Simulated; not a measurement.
## Ca3SiO: single-point calculation

The run: single-point calculation of Ca3SiO (5 atoms in the cell). Method and program: DFT, PBE, plane waves, PAW, no spin polarisation.

The structure was built on a prototype by a generator; it need not be a known phase. The geometry comes from this level: r2SCAN. Figures and captions count atoms from 1; the log counts them from 0 in places.

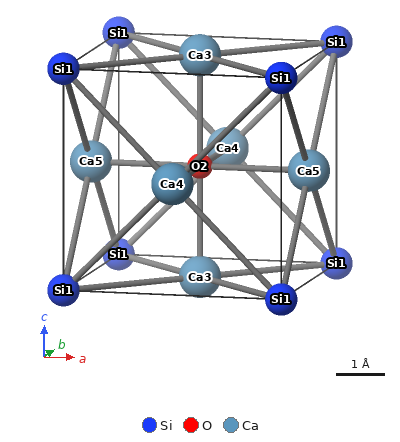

**Figure 1.** The structure (ball-and-stick view of the cell of the calculation, seen slightly off an axis; atoms are numbered from 1 in the order of the input). An atom can appear more than once, as a periodic image.

Input:
```yaml
crystal:
  lattice:
    - [4.6961174089, 0.0, 0.0]
    - [0.0, 4.6961174089, 0.0]
    - [0.0, 0.0, 4.6961174089]
  atoms:
    - { symbol: Si, position: [0.0, 0.0, 0.0] }
    - { symbol: O, position: [0.5, 0.5, 0.5] }
    - { symbol: Ca, position: [0.5, 0.5, 0.0] }
    - { symbol: Ca, position: [0.5, 0.0, 0.5] }
    - { symbol: Ca, position: [0.0, 0.5, 0.5] }
kpoints:
  mp_grid: { grid: [6, 6, 6] }
  band_path:
    path:
      - [0.0, 0.0, 0.0]
      - [0.0, 0.5, 0.0]
      - [0.5, 0.5, 0.0]
      - [0.5, 0.5, 0.5]
      - [0.0, 0.05, 0.0]
    npoints: 1
hamiltonian:
  xc: pbe
scf:
  occupations: { method: fermi_dirac, width: 0.02 }
  n_extra_bands: 5
output:
  forces: true
  stress: true
  eigenvalues: true
```

Command:
```bash
dft run input.yaml --threads 2 --pin off --max-ram 3686MiB --backend cpu --events-out ev --progress --plain --runs-dir out
```

What the program printed:
```
scf.n_extra_bands = 5 over 20 filled bands (N_el = 40.0): the run solves 25 bands
Engine: dft, aarch64-unknown-linux-gnu
Pseudopotentials: kind: paw
Pseudopotential: Si, paw, valence charge 4, recommended cutoff 420 eV (normal), Si.paw
Pseudopotential: O, paw, valence charge 6, recommended cutoff 420 eV (normal), O.paw
Pseudopotential: Ca, paw, valence charge 10, recommended cutoff 420 eV (normal), Ca.paw
Functional definition: PBE
  parameter kappa = 0.804
  parameter beta = 0.06672455060314922
  exchange = pbe_x(kappa = kappa, mu = beta*pi^2/3)
  correlation = pbe_c(beta = beta)
Crystal: 5 atoms, lattice volume = 103.566 Å³
Basis set: ecut = 420 eV, 2007 PW (Γ), exchange–correlation on 64×64×64 points (8 copies of the dense FFT grid, shifted against one another)
Bands: 25, of which v1, the nominal top of the filled ones, is band 20 counted from 1 (19 counted from 0)
Symmetry: 48 space group operations
Space group: Pm-3m (ITA 221), of the structure as read, at distance tolerance 4.7e-5 Å
k-points: 20 of 216
Non-local potential: Si, projectors of the file, l = 0: 2, l = 1: 2, l = 2: 2
Non-local potential: O, projectors of the file, l = 0: 2, l = 1: 2, l = 2: 1
Non-local potential: Ca, projectors of the file, l = 0: 3, l = 1: 2, l = 2: 2
PAW form: soft (Blöchl's): semilocal exchange-correlation on the pseudo side does not see the compensation charge
PAW one-centre angular grid: Si, 110 points (default); XC on 64 Gauss nodes
PAW one-centre angular grid: O, 110 points (default); XC on 64 Gauss nodes
PAW one-centre angular grid: Ca, 110 points (default); XC on 64 Gauss nodes
Initial density: superposition of atomic densities (neutral atoms: chi_scale 0, normalization atom), corrected by the library's trained network
Initial wavefunctions: pseudopotential atomic-orbital guess
Functional: x = pbe(κ = 0.804, μ = 0.2195149727645171), c = pbe(β = 0.06672455060314922)
SCF iter   1: F=—  HF=-6658.703600 eV  |F-HF|=—  |Δ(HF+E_count)|=         —  Δρ=9.27e-4  dr2=1.15e-3  ethr=1.77e-3  ⟨swp⟩=8.9  Hψ=2691  notcnv=0
preconditioner: auto → Kerker (q_TF=auto, 2.328 Å⁻¹)  [metal: Δε(μ)=0.051 eV  Ē_g=5.622 eV  σ=0.020 eV  W_gap=0.50  n_scr=26 (ndim 8)  ℏωp=13.7 eV  f_vac=0.000  D(μ)=0.42/eV (n_scr^D=0)]
SCF iter   2: F=—  HF=-6658.704076 eV  |F-HF|=—  |Δ(HF+E_count)|=   4.76e-4  Δρ=5.36e-4  dr2=4.86e-4  ethr=2.86e-6  ⟨swp⟩=2.8  Hψ=1074  notcnv=0  defer=7
SCF iter   3: F=—  HF=-6658.704106 eV  |F-HF|=—  |Δ(HF+E_count)|=   3.04e-5  Δρ=2.04e-4  dr2=6.32e-5  ethr=1.22e-6  ⟨swp⟩=2.0  Hψ=625  notcnv=0  defer=8
SCF iter   4: F=—  HF=-6658.703554 eV  |F-HF|=—  |Δ(HF+E_count)|=   5.52e-4  Δρ=1.84e-4  dr2=4.43e-5  ethr=1.58e-7  ⟨swp⟩=2.0  Hψ=798  notcnv=0  defer=8
SCF iter   5: F=—  HF=-6658.703544 eV  |F-HF|=—  |Δ(HF+E_count)|=   1.01e-5  Δρ=7.12e-5  dr2=5.63e-6  ethr=1.11e-7  ⟨swp⟩=2.0  Hψ=624  notcnv=0  defer=8
SCF iter   6: F=—  HF=-6658.703544 eV  |F-HF|=—  |Δ(HF+E_count)|=   2.13e-7  Δρ=1.35e-5  dr2=2.62e-7  ethr=1.41e-8  ⟨swp⟩=2.0  Hψ=640  notcnv=0  defer=8
SCF iter   7: F=-6658.703544 eV  HF=-6658.703544 eV  |F-HF|=1.71e-9  |Δ(HF+E_count)|=   4.20e-8  Δρ=2.82e-6  dr2=1.17e-8  ethr=2.50e-10  ⟨swp⟩=7.1  Hψ=2072  notcnv=0
SCF 1 converged in 7 iterations: F = -6658.703544 eV  dr2 = 1.17e-8
  greatest PAW one-centre occupation: 0.995 electrons in one spin orbital (limit 2), on the Ca atom at site 3 (counted from 0), in its partial waves of l = 0
```

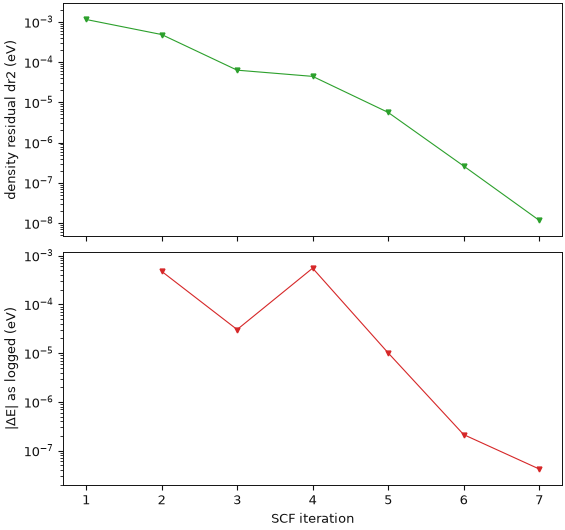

**Figure 2.** Convergence of the self-consistent field: density residual dr2 and size of the energy change against the SCF iteration. The residual falls at every step.

```
NSCF: frozen V_eff on 5 k-points
SCF converged after 7 iterations
Free energy (F): -6658.703544 eV
Harris-Foulkes:  -6658.703544 eV  (|F-HF|=1.71e-9)
Internal energy: -6658.703040 eV  (E = F + TS)
E sigma→0 (E₀):  -6658.703292 eV
Entropy (-TS):   -0.000504 eV (-0.101 meV/atom)
Fermi energy:    8.608541 eV
--- Per-component energies (eV) ---
  E_band       = -393.396630
  E_kinetic    = 1053.267801
  E_local      = -2766.420487  (includes V_loc(G=0)·N_el)
  E_nonlocal   = 264.241060
  E_hartree    = 972.550126
  E_xc         = -543.213827
  E_vxc        = -657.920564  (∫ρ·V_xc dr)
  E_paw        = -3245.777313  (= ΣΔE_a)
  E_vpaw       = -231.668703  (= ΣTr[D̂ρ^β])
  E_aug_tail   = 0.002421  (compensation charges beyond the density's cutoff)
  E_ewald      = -2393.352820
  E_smearing   = -0.000504  (= −TS)
  E_closure    = -0.000000  (closes the sum)
  Σ components = -6658.703544   (vs F -6658.703544, Δ=0.00e0)
--- Forces (eV/Å), atoms counted from 1 ---
  atom   1  Si    -0.00000000     0.00000000    -0.00000000
  atom   2  O      0.00000000     0.00000000    -0.00000000
  atom   3  Ca     0.00000000     0.00000000     0.00000000
  atom   4  Ca    -0.00000000    -0.00000000     0.00000000
  atom   5  Ca     0.00000000     0.00000000    -0.00000000
  max |Σ_I F_I| component: 6.59e-29 eV/Å
--- Stress (GPa, compression-positive) ---
        0.816248       0.000000       0.000000
       -0.000000       0.816248       0.000000
        0.000000       0.000000       0.816248
  P = ⅓ Tr σ = 0.8162 GPa (8.162 kbar)
--- Band table (eV; the first three rows and the last of 20) ---
  k-point 0: bands = ["-32.6497", "-32.5300", "-32.5300", "-13.9229", "-13.9229", "-13.9229", "-13.5834", "-13.5834", "-13.5834", "-13.4426", "-13.4426", "-13.4426", "-10.5147", "1.1982", "4.3933", "4.3933", "4.3933", "8.5664", "8.5664", "8.6162", "8.6162", "8.6162", "9.3270", "9.3270", "9.3270"]
  k-point 1: bands = ["-32.6426", "-32.5368", "-32.5299", "-13.9319", "-13.9049", "-13.9049", "-13.5899", "-13.5899", "-13.5863", "-13.5148", "-13.4548", "-13.4548", "-10.3799", "1.3155", "4.1334", "4.3593", "4.3593", "7.2528", "8.2319", "8.2319", "8.7811", "9.4329", "9.4357", "9.9323", "9.9323"]
  k-point 2: bands = ["-32.6242", "-32.5546", "-32.5297", "-13.9544", "-13.8621", "-13.8621", "-13.6396", "-13.6111", "-13.6111", "-13.5919", "-13.4777", "-13.4777", "-10.1218", "1.5766", "3.6826", "4.2936", "4.2936", "6.0490", "7.8578", "7.8578", "9.3238", "9.7015", "10.2185", "10.9345", "10.9345"]
  k-point 19: bands = ["-32.5679", "-32.5679", "-32.5679", "-14.7453", "-13.8371", "-13.8371", "-13.8371", "-13.4371", "-13.4371", "-13.4354", "-13.4354", "-13.4354", "-9.2463", "2.0983", "3.0292", "3.0292", "3.0292", "7.1359", "7.1359", "7.1359", "9.6864", "9.6864", "9.6864", "11.4407", "11.4407"]
```

File bands.tsv:
```
# k_distance	band_0	band_1	band_2	band_3	band_4	band_5	band_6	band_7	band_8	band_9	band_10	band_11	band_12	band_13	band_14	band_15	band_16	band_17	band_18	band_19	band_20	band_21	band_22	band_23	band_24
# fermi_ev = 8.608541
# lock_threshold_ev = 1e-6
# [0, 0, 0] at k_distance = 0.000000
# [0, 0.5, 0] at k_distance = 0.668977
# [0.5, 0.5, 0] at k_distance = 1.337953
# [0.5, 0.5, 0.5] at k_distance = 2.006930
# [0, 0.05, 0] at k_distance = 3.128339
# levels_relative_to = fermi_ev
# free_energy_ev = -6658.703544
# largest_residual_norms_ev = 9.046e-4 9.701e-4 1.043e-3 2.071e-4 1.645e-4 9.417e-4 1.697e-4 9.069e-4 1.793e-4 1.806e-4 1.613e-4 1.085e-3 4.995e-4 7.459e-4 1.166e-3 1.310e-3 1.658e-3 3.567e-4 7.219e-4 5.125e-4 7.991e-4 7.166e-4 1.373e-3 7.064e-4 1.759e-3
0.000000	-41.258250	-41.138515	-41.138515	-22.531425	-22.531425	-22.531425	-22.191964	-22.191964	-22.191964	-22.051171	-22.051171	-22.051171	-19.123285	-7.410305	-4.215273	-4.215273	-4.215273	-0.042092	-0.042092	0.007660	0.007660	0.007660	0.718467	0.718467	0.718467
0.668977	-41.218305	-41.177309	-41.138176	-22.577455	-22.443421	-22.443421	-22.301145	-22.237520	-22.237520	-22.203307	-22.096262	-22.096262	-18.605510	-6.887778	-5.107184	-4.346659	-4.346659	-3.069208	-0.882159	-0.882159	1.097813	1.283377	2.575457	2.596771	2.723453
1.337953	-41.178064	-41.176864	-41.176864	-22.995854	-22.449338	-22.307146	-22.250315	-22.250315	-22.236058	-22.236058	-22.046392	-22.044608	-18.199616	-6.481908	-5.478313	-5.478313	-4.490145	-2.165066	-2.165066	-1.040552	1.745136	2.134165	2.134165	2.444988	2.444988
2.006930	-41.176421	-41.176421	-41.176421	-23.353836	-22.445609	-22.445609	-22.445609	-22.045627	-22.045627	-22.043968	-22.043968	-22.043968	-17.854803	-6.510241	-5.579363	-5.579363	-5.579363	-1.472655	-1.472655	-1.472655	1.077842	1.077842	1.077842	2.832177	2.832177
3.128339	-41.257587	-41.139153	-41.138507	-22.532269	-22.529736	-22.529736	-22.192515	-22.192515	-22.192243	-22.058550	-22.052376	-22.052376	-19.109868	-7.399179	-4.241866	-4.218677	-4.218677	-0.388563	-0.052192	-0.052191	-0.022215	0.292477	0.728260	0.798455	0.798455
```

Summary:

```json
{"quantity": "outcome", "value": "converged"}
{"quantity": "space group (tolerance 0.01 Å)", "value": "Pm-3m (221)"}
{"quantity": "electrons treated", "value": "40"}
{"quantity": "free energy", "value": "−6658.7035 eV"}
{"quantity": "Fermi energy", "value": "8.609 eV"}
{"quantity": "band gap", "value": "none (metallic)"}
{"quantity": "pressure", "value": "0.82 GPa"}
{"quantity": "largest force (length of the vector)", "value": "under 0.001 eV/Å"}
{"quantity": "hardware", "value": "2 threads of Arm Neoverse V1, 24 GiB of memory available, shared host"}
{"quantity": "wall time", "value": "1.9 s (CPU time 3.7 s)"}
{"quantity": "peak memory", "value": "0.3 GiB"}
```
